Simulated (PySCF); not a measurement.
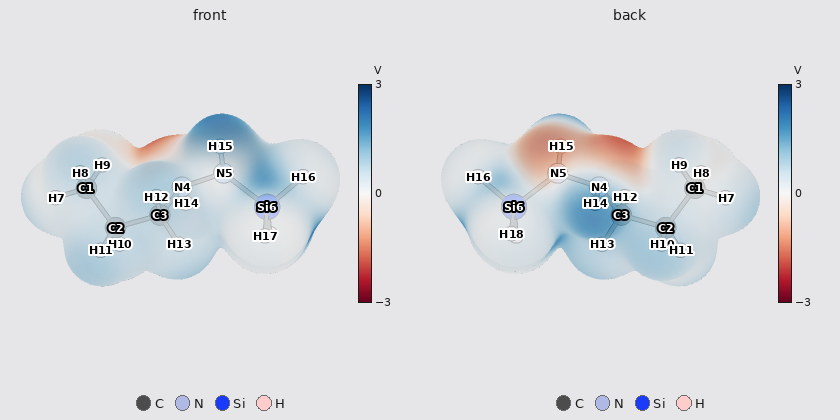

*C₃H₁₂N₂Si (SMILES CCCNN[SiH3]). The molecular electrostatic potential painted on the density surface at 0.004 e/bohr³, seen from the front and from behind; the colour scale runs from red (negative) to blue (positive).*

Geometry: GFN2-xTB.

These are results of PBE0/def2-SVPD, SCF density, gas phase in PySCF, not measurements.

```xyz
18

C    -2.5543    0.5077    0.2588
C    -1.7750   -0.2996   -0.7717
C    -0.3405   -0.5565   -0.3201
N     0.3710    0.7063   -0.1728
N     1.7116    0.5637    0.2570
Si    2.9628   -0.2310   -0.6263
H    -3.5539    0.7307   -0.1065
H    -2.6426   -0.0497    1.1883
H    -2.0364    1.4397    0.4650
H    -1.7574    0.2400   -1.7217
H    -2.2672   -1.2595   -0.9413
H    -0.3403   -1.0420    0.6613
H     0.1634   -1.2323   -1.0313
H     0.3952    1.1815   -1.0730
H     1.7305    0.5324    1.2672
H     4.1662    0.1203    0.1172
H     2.8674   -1.6946   -0.7578
H     2.8907    0.3494   -1.9689
```

> Which sites attract a positive test charge, and which a negative one?

A positive charge is drawn to the negative regions and a negative charge to the positive ones. The most negative region (about −1.7 V, or −39 kcal/mol for a unit charge) lies over N4, the most positive (about +2.1 V, or +48 kcal/mol for a unit charge) over Si6 and H15. N4 is a likely acceptor of a hydrogen bond.

Run time: the TDDFT PBE0/def2-SVPD run behind this (18 atoms in its input) took 2.3 min of wall time on one thread (processor not recorded).
